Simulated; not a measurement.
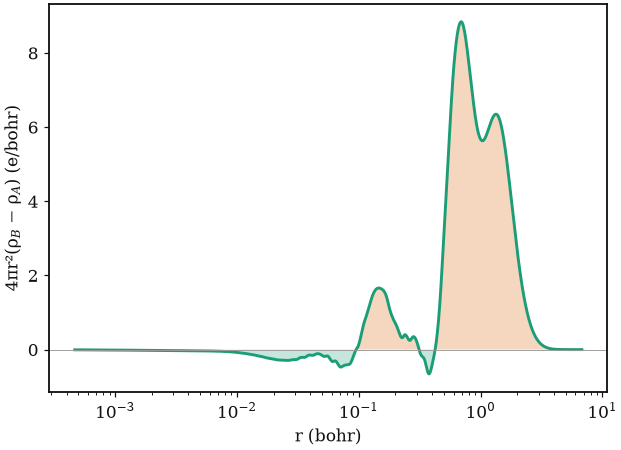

Two charge states of hassium were computed: Hs¹⁵⁺ in [Rn] 5f7 (high spin); Hs⁵⁺ in [Rn] 5f14 6d3 (high spin). Method: scalar-relativistic Kohn-Sham, r2SCAN, spin-polarised, spherical densities, finite nucleus; computed with the in-house radial solver.

The plot shows the radial density of run B less that of run A; on the logarithmic r axis, areas aren't charges.

**Which run is A and which is B? Where does the charge move?**

A is Hs¹⁵⁺ in [Rn] 5f7 (high spin); B is Hs⁵⁺ in [Rn] 5f14 6d3 (high spin). B holds 10 electrons more than A where the difference is positive (most at r = 0.69 bohr) and hardly less anywhere, a net change of +10. The energy of B less that of A is −1887 eV.

Of two timed runs behind this, the shorter took 0.26 s of wall time and the longer 0.32 s, on one thread (processor not recorded).
